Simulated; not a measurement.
# Atomic motion in the optical modes of GeCl₂

GeCl₂, trigonal, space group P3̄m1 (No. 164), with a = 3.852 Å and c = 6.281 Å. The arrows show how the atoms move in three of the vibrations at the zone centre; half a period later all arrows turn round. Modes computed with PBEsol by linear response (a plane-wave cutoff of 420 eV and 9 × 9 × 6 k-points), at the computed lattice constants.

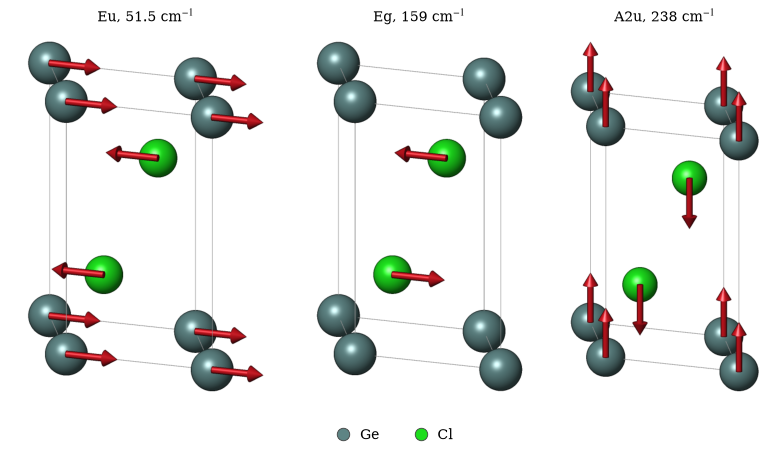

- The Eu mode at 51.5 cm⁻¹ is twofold, so the motion can also point elsewhere; in it Cl has 51 % of the kinetic energy. It absorbs infrared light.
- The Eg mode at 159 cm⁻¹ is twofold, so the motion can also point elsewhere; in it the Ge atom stays at rest and the Cl atoms move. It absorbs no infrared light.
- The A2u mode at 238 cm⁻¹: Cl has 51 % of the kinetic energy.
- The electric field that a polar vibration sets up near the zone centre splits off a longitudinal mode at a higher frequency, which isn't drawn here.

The structure was drawn up for calculations; no measured crystal of this kind stands behind it. Its layers are held together partly by dispersion forces, which PBEsol leaves out, so spacings and soft modes between them are uncertain.

Measured cost: 2 min on 2 threads of Arm Neoverse V2, shared host (DFPT phonons, PBEsol, GeCl2, 3 atoms, k-mesh 9×9×6, cutoff 420 eV).
